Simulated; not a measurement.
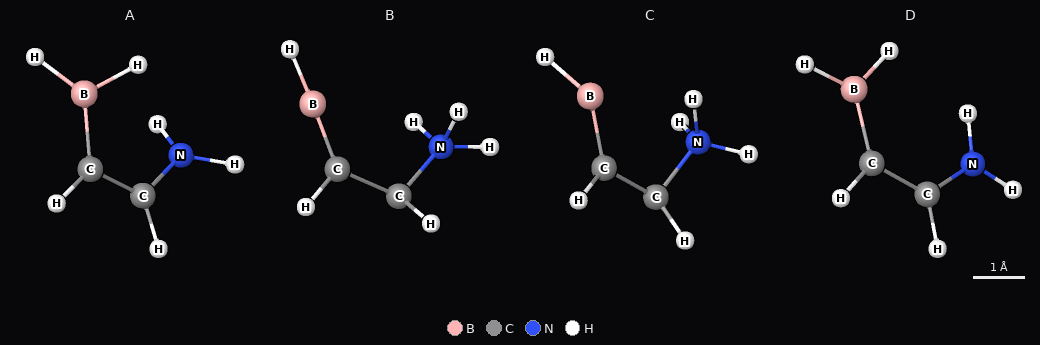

4 geometries from one relaxation of C2H6BN, in shuffled order. The picture is a ball-and-stick view, seen at a tilt.



All numbers below come from RKS PBE-D4/def2-SVP. Set-up: force threshold 0.03 eV/Å; at most 250 steps.

**Order the frames from highest to lowest energy.**

B, C, A, D. They are steps 0, 9, 16, 26, at +488.1 kJ/mol, +365.7 kJ/mol, +84.2 kJ/mol relative to the last. The atom that moves furthest after the best rigid fit is an H atom (2.13 Å). Largest moves by element: H 2.13 Å, B 0.57 Å, N 0.41 Å, C 0.31 Å. Near-neighbour distances that change, for instance: H–N 1.013 → 2.833 Å, B–H 3.009 → 1.230 Å, B–C 1.379 → 1.510 Å, C–C 1.504 → 1.389 Å. New bonds form, among them: B–H (3.01 → 1.23 Å). Bonds break, among them: H–N (1.01 → 2.83 Å). Bond angles that change, for instance: C–B–H 177.7° → 122.0°, H–N–H 106.6° → 119.0°, C–N–H 133.7° → 121.9°. Over 25 accepted moves (26 points after the start) the energy falls by 488.1 kJ/mol. Largest force component: 3.2 eV/Å at the start, 0.03 eV/Å at the end. The line search rejected the trial step at point 18 of the run, counted from 0. The run took 38 s on 2 threads of Arm Neoverse V1, with other jobs on the host.
